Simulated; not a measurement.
**Dielectric response of BN (110) films**

Aim: the electronic and static ε of zincblende BN (110) from films of several thicknesses in a field.

Main program and level: unnamed code; plane-wave DFT, r2SCAN, built-in PAW.

## (1) The structure

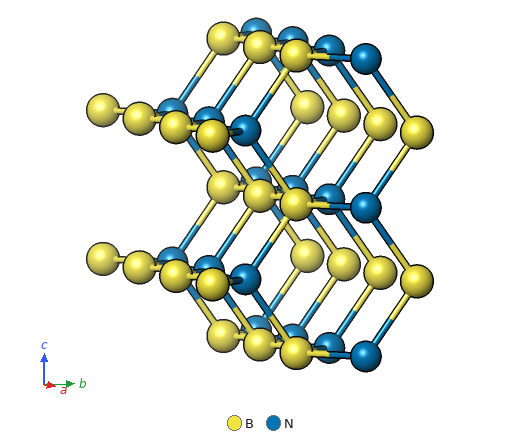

The starting structure, seen from the side, with the c axis up (boron yellow, nitrogen blue). 3×1×1 cells are drawn. Some periodic images of atoms are drawn too.

The cell holds 10 atoms: 5 B and 5 N. Cell: a = 2.556 Å, b = 3.615 Å, c = 23.112 Å, α = 90.0°, β = 90.0°, γ = 90.0°. It derives from BN (zincblende BN). Vacuum lies along c.

As a file:

```xyz
10
Lattice="2.5562 0.0000 0.0000 0.0000 3.6150 0.0000 0.0000 0.0000 23.1124" Properties=species:S:1:pos:R:3
B     1.2781    1.8075    9.0000
N     0.0000    2.7113    9.0000
B     0.0000    0.0000   10.2781
N     1.2781    0.9038   10.2781
B     1.2781    1.8075   11.5562
N     0.0000    2.7113   11.5562
B     0.0000    0.0000   12.8343
N     1.2781    0.9038   12.8343
B     1.2781    1.8075   14.1124
N     0.0000    2.7113   14.1124
```

## (2) Relaxing the film, 10 atoms, units 5

The structure is relaxed first, because levels and dipoles at a surface follow the positions of the outer atoms.

input.yaml

```yaml
crystal:
  lattice:
    - [2.55619101, 0.0, 0.0]
    - [0.0, 3.615, 0.0]
    - [0.0, 0.0, 23.112382028]
  atoms:
    - { symbol: B, position: [0.5, 0.5, 0.3894016631] }
    - { symbol: "N", position: [0.0, 0.75, 0.3894016631] }
    - { symbol: B, position: [0.0, 0.0, 0.4447008316] }
    - { symbol: "N", position: [0.5, 0.25, 0.4447008316] }
    - { symbol: B, position: [0.5, 0.5, 0.5] }
    - { symbol: "N", position: [0.0, 0.75, 0.5] }
    - { symbol: B, position: [0.0, 0.0, 0.5552991684] }
    - { symbol: "N", position: [0.5, 0.25, 0.5552991684] }
    - { symbol: B, position: [0.5, 0.5, 0.6105983369] }
    - { symbol: "N", position: [0.0, 0.75, 0.6105983369] }
kpoints:
  mp_grid: { grid: [10, 8, 1] }
hamiltonian:
  xc: r2scan
scf:
  occupations: { method: fixed }
  convergence: { dr2_threshold: 1.0e-09 }
efield:
  axis: 3
  dipole_correction: true
  ramp_position: 0.97
  ramp_width: 0.06
relax:
  f_tol: 0.003
  max_steps: 100
output:
  write_potential: true
  write_density: true
  volumetric_format: npy
```

Command:

```sh
dft run input.yaml --threads 4 --pin off --max-ram 12288MiB --backend cpu --events-out ev --progress --plain --runs-dir out
```

Numbers of over 12 decimals in the logs are rounded to 6 here.

What it wrote:

```text
Engine: dft, aarch64-unknown-linux-gnu
Pseudopotentials: kind: paw
Pseudopotential: B, paw, valence charge 3, recommended cutoff 500 eV (meta_gga), B.paw
Pseudopotential: N, paw, valence charge 5, recommended cutoff 500 eV (meta_gga), N.paw
Functional definition: r2SCAN
  parameter k0 = 0.174
  parameter k1 = 0.065
  parameter a1 = 4.9479
  exchange = r2scan_x(k0 = k0, k1 = k1, a1 = a1)
  correlation = r2scan_c
Crystal: 10 atoms, lattice volume = 213.573 Å³
Basis set: ecut = 500 eV, 5425 PW (Γ), exchange–correlation on 80×108×720 points (64 copies of the dense FFT grid, shifted against one another)
Bands: 30, of which v1, the nominal top of the filled ones, is band 20 counted from 1 (19 counted from 0)
Symmetry: 2 space group operations
k-points: 30 of 80 (time reversal used)
Non-local potential: B, projectors of the file, l = 0: 2, l = 1: 2, l = 2: 1
Non-local potential: N, projectors of the file, l = 0: 2, l = 1: 2, l = 2: 1
PAW form: soft (Blöchl's): semilocal exchange-correlation on the pseudo side does not see the compensation charge
PAW frozen core: B, regenerated for the run's functional (the file was generated under x = pbe(κ = 0.804, μ = 0.219515), c = pbe(β = 0.066725))
PAW frozen core: N, regenerated for the run's functional (the file was generated under x = pbe(κ = 0.804, μ = 0.219515), c = pbe(β = 0.066725))
PAW one-centre angular grid: B, 302 points (default); XC on 160 Gauss nodes
PAW one-centre angular grid: N, 302 points (default); XC on 160 Gauss nodes
Initial density: superposition of atomic densities (neutral atoms: chi_scale 0, normalization atom), corrected by the library's trained network
Initial wavefunctions: pseudopotential atomic-orbital guess
Functional: x = r2scan, c = r2scan; τ floored in thin density (d = 2e-4 eV/Å³)
SCF iter   1: F=—  HF=-2713.932267 eV  |F-HF|=—  |Δ(HF+E_count)|=         —  Δρ=1.02e-2  dr2=2.43e-1  dr2_τ=1.40e0  ethr=1.77e-3  p=0.000 e·Å  D=2.08e-14 V/Å  ΔV_dip=-0.00 eV  dr2_dipole=5.31e-9  V_vac-E_F(+/−)=5.95/5.95 eV  ⟨swp⟩=5.0  Hψ=4278  notcnv=0  defer=240
efield: sawtooth ramp at fractional position 0.9700 (set: `efield.ramp_position`, or a place that a band, a saddle search or an elastic batch's reference lends), width 0.0600; the density the first Hamiltonian is built on has a dipole p = 0.000 e·Å; the dipole correction subtracts the counter field D = 2.08e-14 V/Å, which shifts the + side's vacuum level by -0.00 eV against the − side's; the planar-averaged density in the ramp window peaks in size at 3.9e-6 e/Å³
preconditioner: auto → Resta (q_TF=auto, 2.064 Å⁻¹)  ε∞=2.0  [insulator: Δε(μ)=2.644 eV  Ē_g=15.777 eV  n_scr=32 (ndim 8)  ℏωp=16.1 eV  f_vac=0.633  ε∞_Penn≈2.0  vacuum switching on, ρ_ref=1.8e-2 e/Å³]
SCF iter   2: F=—  HF=-2714.286811 eV  |F-HF|=—  |Δ(HF+E_count)|=   3.55e-1  Δρ=4.93e-3  dr2=2.70e-2  dr2_τ=7.01e-3  ethr=6.07e-4  p=0.000 e·Å  D=2.29e-5 V/Å  ΔV_dip=-0.00 eV  dr2_dipole=8.88e-9  V_vac-E_F(+/−)=5.75/5.75 eV  ⟨swp⟩=2.3  Hψ=1758  notcnv=0  defer=240  κ⁻¹=1.0e0(r=1)
SCF iter   3: F=—  HF=-2714.286065 eV  |F-HF|=—  |Δ(HF+E_count)|=   7.46e-4  Δρ=2.38e-3  dr2=6.89e-3  dr2_τ=5.20e-4  ethr=6.76e-5  p=-0.000 e·Å  D=-6.52e-6 V/Å  ΔV_dip=0.00 eV  dr2_dipole=1.33e-9  V_vac-E_F(+/−)=5.84/5.84 eV  ⟨swp⟩=2.9  Hψ=1368  notcnv=0  defer=240  κ⁻¹=1.2e-2(r=2)
SCF iter   4: F=—  HF=-2714.287105 eV  |F-HF|=—  |Δ(HF+E_count)|=   1.04e-3  Δρ=1.12e-3  dr2=1.20e-3  dr2_τ=1.11e-4  ethr=1.72e-5  p=0.000 e·Å  D=6.72e-6 V/Å  ΔV_dip=-0.00 eV  dr2_dipole=5.87e-10  V_vac-E_F(+/−)=5.84/5.84 eV  ⟨swp⟩=3.3  Hψ=1340  notcnv=0  defer=240  κ⁻¹=1.9e-3(r=3)
SCF iter   5: F=—  HF=-2714.287580 eV  |F-HF|=—  |Δ(HF+E_count)|=   4.75e-4  Δρ=1.95e-4  dr2=4.38e-5  dr2_τ=3.40e-6  ethr=3.00e-6  p=-0.000 e·Å  D=-1.50e-6 V/Å  ΔV_dip=0.00 eV  dr2_dipole=6.47e-11  V_vac-E_F(+/−)=5.85/5.85 eV  ⟨swp⟩=2.8  Hψ=1374  notcnv=0  defer=240  κ⁻¹=6.3e-5(r=4)
SCF iter   6: F=—  HF=-2714.287615 eV  |F-HF|=—  |Δ(HF+E_count)|=   3.57e-5  Δρ=6.12e-5  dr2=4.20e-6  dr2_τ=3.18e-7  ethr=1.10e-7  p=0.000 e·Å  D=1.59e-6 V/Å  ΔV_dip=-0.00 eV  dr2_dipole=2.98e-11  V_vac-E_F(+/−)=5.85/5.85 eV  ⟨swp⟩=2.1  Hψ=1398  notcnv=0  defer=240  κ⁻¹=4.0e-6(r=5)
SCF iter   7: F=—  HF=-2714.287620 eV  |F-HF|=—  |Δ(HF+E_count)|=   4.83e-6  Δρ=1.81e-5  dr2=3.91e-7  dr2_τ=5.01e-8  ethr=1.05e-8  p=-0.000 e·Å  D=-1.01e-6 V/Å  ΔV_dip=0.00 eV  dr2_dipole=1.90e-11  V_vac-E_F(+/−)=5.85/5.85 eV  ⟨swp⟩=2.2  Hψ=1443  notcnv=0  defer=240  κ⁻¹=5.8e-7(r=6)
SCF iter   8: F=—  HF=-2714.287642 eV  |F-HF|=—  |Δ(HF+E_count)|=   2.17e-5  Δρ=6.13e-6  dr2=5.00e-8  dr2_τ=3.51e-9  ethr=9.78e-10  p=0.000 e·Å  D=2.70e-7 V/Å  ΔV_dip=-0.00 eV  dr2_dipole=1.08e-12  V_vac-E_F(+/−)=5.85/5.85 eV  ⟨swp⟩=2.5  Hψ=1626  notcnv=0  defer=237  κ⁻¹=8.3e-8(r=7)
SCF iter   9: F=—  HF=-2714.287642 eV  |F-HF|=—  |Δ(HF+E_count)|=   7.13e-8  Δρ=2.27e-6  dr2=5.87e-9  dr2_τ=4.81e-10  ethr=1.25e-10  p=-0.000 e·Å  D=-5.41e-8 V/Å  ΔV_dip=0.00 eV  dr2_dipole=6.42e-14  V_vac-E_F(+/−)=5.85/5.85 eV  ⟨swp⟩=2.1  Hψ=1332  notcnv=0  defer=237  κ⁻¹=7.1e-9(r=8)
SCF iter  10: F=-2714.287642 eV  HF=-2714.287642 eV  |F-HF|=7.94e-10  |Δ(HF+E_count)|=   7.06e-9  Δρ=5.96e-7  dr2=4.40e-10  dr2_τ=2.61e-11  ethr=2.50e-12  p=0.000 e·Å  D=9.02e-8 V/Å  ΔV_dip=-0.00 eV  dr2_dipole=1.32e-13  V_vac-E_F(+/−)=5.85/5.85 eV  ⟨swp⟩=9.6  Hψ=5787  notcnv=0
SCF 1 converged in 10 iterations: F = -2714.287642 eV  dr2 = 4.40e-10
  greatest PAW one-centre occupation: 0.798 electrons in one spin orbital (limit 2), on the N atom at site 3 (counted from 0), in its partial waves of l = 0
relax step   1: F+E_penalty+E_count = -2714.28764193 eV  Δ(F+E_penalty+E_count) = +0.000e0 eV  max|allowed force component| = 5.364e0 eV/Å  Δτ_max = 0.0000 Å  (10 SCF iters, accepted)
Initial density: handed on by an earlier stage of this run
Initial wavefunctions: those handed on with the density
iter 1 solved again at ethr=5.14e-4 eV; its pass at ethr=3.10e-3 eV (dr2=2.05e-1 eV) is discarded
SCF iter   1: F=—  HF=-2716.021505 eV  |F-HF|=—  |Δ(HF+E_count)|=         —  Δρ=1.18e-2  dr2=2.05e-1  dr2_τ=2.48e-1  ethr=5.14e-4  p=0.000 e·Å  D=9.02e-8 V/Å  ΔV_dip=-0.00 eV  dr2_dipole=1.31e-12  V_vac-E_F(+/−)=6.43/6.43 eV  ⟨swp⟩=1.0  Hψ=4451  notcnv=0  defer=236
[...]
SCF iter   3: F=—  HF=-2716.568779 eV  |F-HF|=—  |Δ(HF+E_count)|=   1.89e-5  Δρ=9.34e-6  dr2=7.48e-8  dr2_τ=5.55e-9  ethr=1.08e-9  p=0.000 e·Å  D=6.97e-8 V/Å  ΔV_dip=-0.00 eV  dr2_dipole=5.74e-14  V_vac-E_F(+/−)=6.77/6.77 eV  ⟨swp⟩=2.4  Hψ=1447  notcnv=0  defer=191  κ⁻¹=1.6e-2(r=2)
SCF iter   4: F=—  HF=-2716.568779 eV  |F-HF|=—  |Δ(HF+E_count)|=   2.12e-8  Δρ=3.47e-6  dr2=9.74e-9  dr2_τ=1.08e-9  ethr=1.87e-10  p=-0.000 e·Å  D=-3.95e-8 V/Å  ΔV_dip=0.00 eV  dr2_dipole=1.96e-14  V_vac-E_F(+/−)=6.77/6.77 eV  ⟨swp⟩=2.5  Hψ=1366  notcnv=0  defer=191  κ⁻¹=2.3e-3(r=3)
SCF iter   5: F=-2716.568779 eV  HF=-2716.568779 eV  |F-HF|=7.99e-10  |Δ(HF+E_count)|=   6.40e-9  Δρ=1.04e-6  dr2=8.15e-10  dr2_τ=5.68e-11  ethr=2.50e-12  p=0.000 e·Å  D=3.99e-9 V/Å  ΔV_dip=-0.00 eV  dr2_dipole=1.16e-15  V_vac-E_F(+/−)=6.77/6.77 eV  ⟨swp⟩=7.9  Hψ=6213  notcnv=0
SCF 8 converged in 5 iterations: F = -2716.568779 eV  dr2 = 8.15e-10
relax step   8: F+E_penalty+E_count = -2716.56877913 eV  Δ(F+E_penalty+E_count) = -5.511e-6 eV  max|allowed force component| = 1.167e-3 eV/Å  Δτ_max = 0.0005 Å  (5 SCF iters, accepted)
NSCF: frozen V_eff on 30 k-points
the band table was solved once a step of the walk had ended and its energy, with any forces and stress, was formed, with the checks that follow a solve (8532 applications of the Hamiltonian). They found nothing against the state; the energy, forces and stress were not computed again (output.eigenvalues in the input reference)
iter 1 solved again at ethr=2.03e-12 eV; its pass at ethr=3.10e-3 eV (dr2=8.13e-10 eV) is discarded
SCF iter   1: F=—  HF=-2716.568779 eV  |F-HF|=—  |Δ(HF+E_count)|=         —  Δρ=1.04e-6  dr2=8.15e-10  dr2_τ=5.68e-11  ethr=2.03e-12  p=0.000 e·Å  D=3.99e-9 V/Å  ΔV_dip=-0.00 eV  dr2_dipole=1.10e-15  V_vac-E_F(+/−)=6.77/6.77 eV  ⟨swp⟩=2.0  Hψ=3708  notcnv=0
efield: sawtooth ramp at fractional position 0.9700 (kept from the solve that this one continues, or follows in the run), width 0.0600; the density the first Hamiltonian is built on has a dipole p = 0.000 e·Å; the dipole correction subtracts the counter field D = 3.99e-9 V/Å, which shifts the + side's vacuum level by -0.00 eV against the − side's; the planar-averaged density in the ramp window peaks in size at 1.3e-7 e/Å³
preconditioner: auto → Resta (q_TF=auto, 2.064 Å⁻¹)  ε∞=1.9  [insulator: Δε(μ)=2.815 eV  Ē_g=16.766 eV  n_scr=32 (ndim 8)  ℏωp=16.1 eV  f_vac=0.651  ε∞_Penn≈1.9  vacuum switching on, ρ_ref=2.0e-2 e/Å³]
iter 2 met the thresholds in force, and the SCF goes on: an eigenvalue changes by 1.05 meV, over its tolerance of 1.01 meV (output.eigenvalues, Limitations)
SCF iter   2: F=-2716.568779 eV  HF=-2716.568779 eV  |F-HF|=1.87e-10  |Δ(HF+E_count)|=  6.54e-10  Δρ=5.76e-7  dr2=2.46e-10  dr2_τ=1.69e-11  ethr=2.03e-12  p=-0.000 e·Å  D=-7.43e-9 V/Å  ΔV_dip=0.00 eV  dr2_dipole=7.13e-17  V_vac-E_F(+/−)=6.77/6.77 eV  ⟨swp⟩=8.0  Hψ=4907  notcnv=0  κ⁻¹=1.0e0(r=1)
SCF iter   3: F=-2716.568779 eV  HF=-2716.568779 eV  |F-HF|=3.87e-11  |Δ(HF+E_count)|=  2.17e-10  Δρ=8.62e-8  dr2=7.94e-12  dr2_τ=1.40e-12  ethr=1.00e-12  p=-0.000 e·Å  D=-1.72e-9 V/Å  ΔV_dip=0.00 eV  dr2_dipole=2.04e-16  V_vac-E_F(+/−)=6.77/6.77 eV  ⟨swp⟩=6.9  Hψ=5671  notcnv=0
SCF 9 converged in 3 iterations: F = -2716.568779 eV  dr2 = 7.94e-12
NSCF: frozen V_eff on 30 k-points
the band table was solved once a step of the walk had ended and its energy, with any forces and stress, was formed, with the checks that follow a solve (5551 applications of the Hamiltonian). They found nothing against the state; the energy, forces and stress were not computed again (output.eigenvalues in the input reference)
WARN: The output density's exchange-correlation potential varies sharply where the density is thin. Do not read a vacuum level from v_tot or v_xc, or from such a field of the output density. On a cell that repeats whose density bears no net charge and no dipole along the vacuum's axis use v_es (v_loc + v_h of the components); under efield.dipole_correction with no amplitude use v_es + v_field, which holds any externa [...]
SCF converged after 3 iterations
Stability not checked: this state was not tested for a lower state beside it, because the mixer in use, unlike msr1, does not test its closes by its own steps (another_mixer; see scf.mixing.algorithm and scf.lower_state_search)
an eigenvalue changed by more than its tolerance at an iteration that met the thresholds in force, so the SCF went on 1 time: the last check found none over its tolerance
Free energy (F): -2716.568779 eV
Harris-Foulkes:  -2716.568779 eV  (|F-HF|=3.87e-11)
Internal energy: -2716.568779 eV  (E = F + TS)
E sigma→0 (E₀):  -2716.568779 eV
Fermi energy:    -1.811319 eV
Dipole field:    D = -0.000000 V/Å  (p = -0.000000 e·Å, saw-weighted, corrected)
Work function:   Φ+ = 6.7747 eV   Φ− = 6.7747 eV
Levels:          The Fermi level and band energies are counted from a zero that moves with the ramp; work functions are not
--- Per-component energies (eV) ---
  E_band       = -398.513886
  E_kinetic    = 920.150871
  E_local      = -32965.751531  (includes V_loc(G=0)·N_el)
  E_nonlocal   = 281.531491
  E_hartree    = 16039.886435
  E_xc         = -457.794197
  E_vxc        = -634.447840  (∫ρ·V_xc dr)
  E_paw        = -1047.167484  (= ΣΔE_a)
  E_vpaw       = -115.419838  (= ΣTr[D̂ρ^β])
  E_aug_tail   = 0.000095  (compensation charges beyond the density's cutoff)
  E_vtau       = 35.650013  (kinetic-family band-sum trace: ∫τ·v_τ [+ j·A + Jᵃ·Aᵃ] dr)
  E_efield     = 0.000000  (sawtooth field / dipole correction)
  E_vefield    = 0.000000  (∫n·V_field dr)
  E_ewald      = 14512.815575
  E_core_change = -0.240033  (= ΣΔE_core)
  E_smearing   = -0.000000  (= −TS)
  E_closure    = -0.000000  (closes the sum)
  Σ components = -2716.568779   (vs F -2716.568779, Δ=0.00e0)
--- Forces (eV/Å), atoms counted from 1 ---
  atom   1  B      0.00000000     0.00005680    -0.00017724
  atom   2  N      0.00000000     0.00011603     0.00031904
  atom   3  B      0.00000000    -0.00056028    -0.00023705
  atom   4  N      0.00000000     0.00075437    -0.00039134
  atom   5  B      0.00000000    -0.00114309     0.00000010
  atom   6  N      0.00000000     0.00038942    -0.00000009
  atom   7  B      0.00000000    -0.00056025     0.00023720
  atom   8  N      0.00000000     0.00075435     0.00039116
  atom   9  B      0.00000000     0.00005683     0.00017730
  atom  10  N      0.00000000     0.00011605    -0.00031910
  max |Σ_I F_I| component: 1.98e-5 eV/Å
--- Band table (eV; the first three rows and the last of 30) ---
  k-point 0: bands = [... 16 lower, -3.5179, -2.6608, -2.4087, -1.9201, 3.1685, 4.2245, 4.3605, 5.1134, ... 6 higher]
  k-point 1: bands = [... 16 lower, -3.6430, -2.9109, -2.1824, -2.1642, 3.2273, 4.2401, 4.3843, 5.2826, ... 6 higher]
  k-point 2: bands = [... 16 lower, -3.9850, -3.5427, -2.6266, -1.9184, 3.2754, 4.0253, 4.8413, 5.7503, ... 6 higher]
  k-point 29: bands = [... 16 lower, -5.2098, -4.8078, -2.4410, -1.8113, 2.4448, 3.1071, 7.4723, 8.7953, ... 6 higher]
--- Relaxed structure (8 steps of the walk, 7 accepted, 0 SCFs on fresh bases) ---
  F+E_penalty+E_count = -2716.56877913 eV   max|allowed force component| = 1.167e-3 eV/Å
  atoms:
    - { symbol: B, position: [0.5, 0.544425, 0.398753] }
    - { symbol: N, position: [0.0, 0.727262, 0.389603] }
    - { symbol: B, position: [0.0, -0.0052411, 0.442549] }
    - { symbol: N, position: [0.5, 0.238169, 0.443532] }
    - { symbol: B, position: [0.5, 0.495886, 0.500000] }
    - { symbol: N, position: [0.0, 0.744886, 0.500000] }
    - { symbol: B, position: [0.0, -0.0052411, 0.557451] }
    - { symbol: N, position: [0.5, 0.238169, 0.556468] }
    - { symbol: B, position: [0.5, 0.544425, 0.601247] }
    - { symbol: N, position: [0.0, 0.727262, 0.610397] }
```

Wall time 89 s (4 threads of Arm Neoverse V1, shared host); peak memory 0.93 GiB.

Step by step:

```
step  energy less that of the first step (eV)  largest force component (eV/Å)
   1                                   0.0000                          5.3640
   2                                  -1.8623                          2.6084
   3                                  -2.2559                          0.5447
   4                                  -2.2522                          0.5427
   5                                  -2.2801                          0.1225
   6                                  -2.2811                          0.0154
   7                                  -2.2811                          0.0099
   8                                  -2.2811                          0.0012
```

Relaxation step 4 was tried and not accepted.

Forces are held to the 2 operations that the run works with; a distortion that breaks them can't arise in this run.

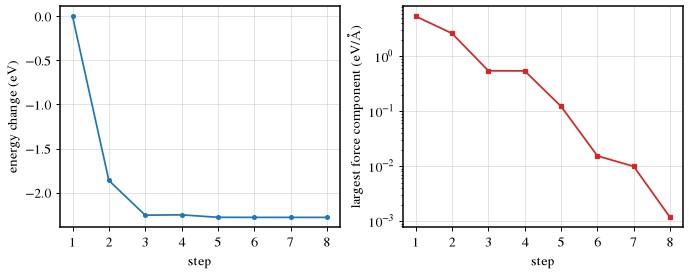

Energy and largest force along the relaxation.

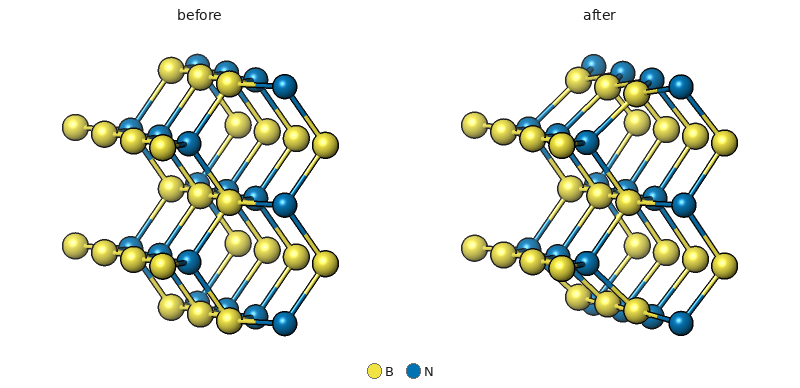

The structure before and after the relaxation, drawn at the same scale.

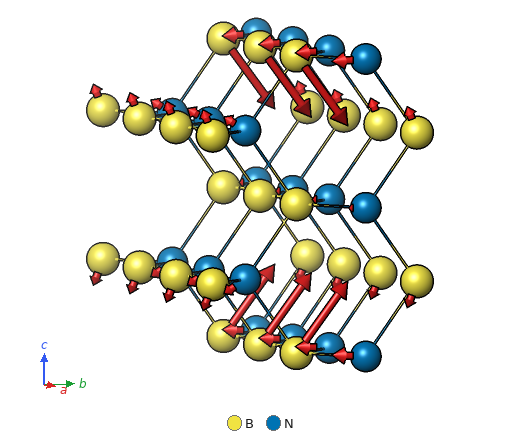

Displacements in the relaxation, exaggerated; the longest in the cell stands for 0.27 Å. 3×1×1 cells are drawn. Some periodic images of atoms are drawn too.

The atoms that moved most (Å):

```
atom     dx      dy      dz  length
  B1  0.000   0.161   0.216   0.269
  B9  0.000   0.161  -0.216   0.269
 N10  0.000  -0.082  -0.005   0.082
  N2  0.000  -0.082   0.005   0.082
  B3  0.000  -0.019  -0.050   0.053
  B7  0.000  -0.019   0.050   0.053
  N8  0.000  -0.043   0.027   0.051
  N4  0.000  -0.043  -0.027   0.051
```

Final coordinates:

```cif
data_structure
_symmetry_space_group_name_H-M 'P 1'
_symmetry_Int_Tables_number 1
_cell_length_a 2.5562
_cell_length_b 3.6150
_cell_length_c 23.1124
_cell_angle_alpha 90.000
_cell_angle_beta 90.000
_cell_angle_gamma 90.000
_cell_volume 213.57
loop_
_atom_site_label
_atom_site_type_symbol
_atom_site_fract_x
_atom_site_fract_y
_atom_site_fract_z
_atom_site_occupancy
B1 B 0.50000 0.54442 0.39875 1
N2 N 0.00000 0.72726 0.38960 1
B3 B 0.00000 0.99476 0.44255 1
N4 N 0.50000 0.23817 0.44353 1
B5 B 0.50000 0.49589 0.50000 1
N6 N 0.00000 0.74489 0.50000 1
B7 B 0.00000 0.99476 0.55745 1
N8 N 0.50000 0.23817 0.55647 1
B9 B 0.50000 0.54442 0.60125 1
N10 N 0.00000 0.72726 0.61040 1
```

Numbers from this step:

```
gap on the k-mesh             : 2.815 eV
dipole along the normal       : -2.40e-8 e·Å
ionisation energy, upper face : 6.775 eV
electron affinity, upper face : 3.959 eV
```

Running mean over 1.278 Å of the planar mean; the ramp of the sawtooth is left out. Table of electron's electrostatic potential energy less the highest filled level by z:

| z (Å) | electron's electrostatic potential energy less the highest filled level (eV) |
| --- | --- |
| 4 | 6.77 |
| 6 | 6.77 |
| 8 | 4.49 |
| 10 | -10.7 |
| 12 | -8.91 |
| 14 | -8.13 |
| 16 | 6.66 |
| 18 | 6.77 |
| 20 | 6.77 |

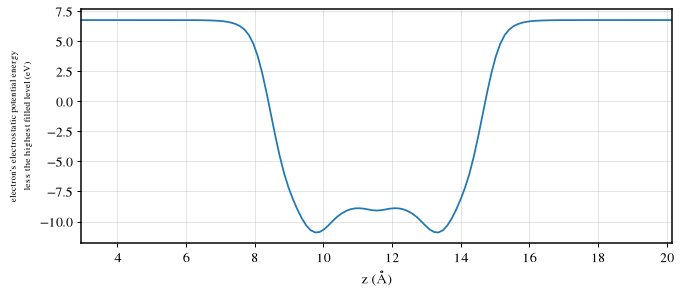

Electron's electrostatic potential energy less the highest filled level, plotted against z.

The relaxation took 8 steps and lowered the energy by 2.3 eV; the largest force on the free atoms ends at 0.0012 eV/Å.

The gap is 2.82 eV, with the valence edge 6.77 eV and the conduction edge 3.96 eV under the upper vacuum level.

(Continued in part 2 of 4.)

[Logs are printed without paths, hosts, clocks, repeated set-up lines and the standing remarks that a program may print on its own settings, such as how far it seeks lower states.]

[Hosts, paths, dates, database ids (printed as entryN), source tags and the programs' standing remarks are cut or masked in the printed files.]

[Maps of the electrostatic potential energy from the program leave out the sawtooth potential of an applied field or a dipole correction, so their vacuum need not be flat; planar profiles and work functions include it.]
